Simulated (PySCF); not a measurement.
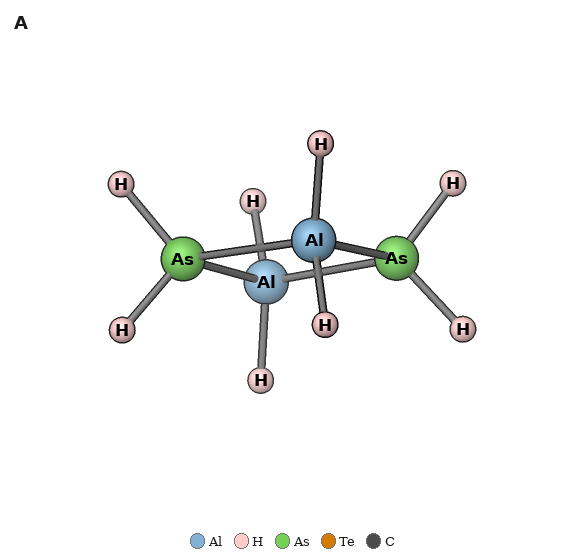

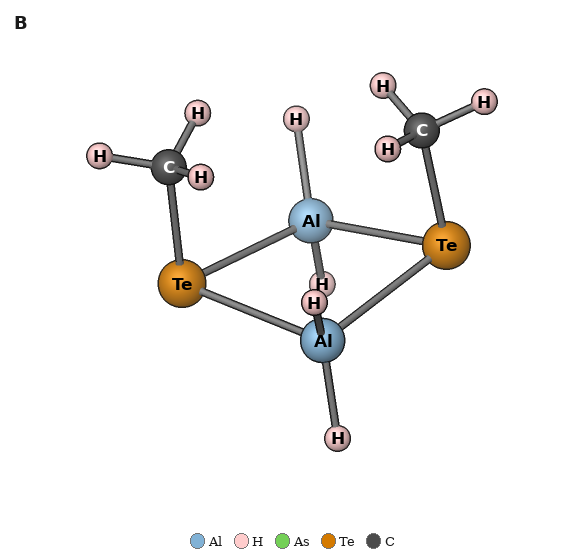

Two related species, optimised with PBE0-D3(BJ)/def2-SVP; properties computed with PySCF 2.14.0. Both: charge 0, singlet.

Question: Identify both.

Answer: A is (H2Al-mu-AsH2)2, B is (H2Al-mu-TeMe)2.

Compare them. With PBE0/def2-SVPD: dipole moment (D), HOMO–LUMO gap (eV), HOMO energy (Kohn–Sham orbital) (eV), lowest vertical singlet excitation (eV), mean static polarisability (bohr³).

```csv
quantity,A,B
dipole moment (D),0.10,2.71
HOMO–LUMO gap (eV),6.03,5.89
HOMO energy (Kohn–Sham orbital) (eV),−7.35,−7.06
lowest vertical singlet excitation (eV),4.85,4.80
mean static polarisability (bohr³),130.2,168.6
```

Each is one conformer, and no frequency run is at hand to confirm it as a minimum.

Time and hardware: 4 timed runs behind this (inputs of 12 to 16 atoms) took 3.2 to 6.7 min of wall time each, on one thread of Arm Neoverse N1 or Arm Neoverse V1. The hosts were shared with other jobs.
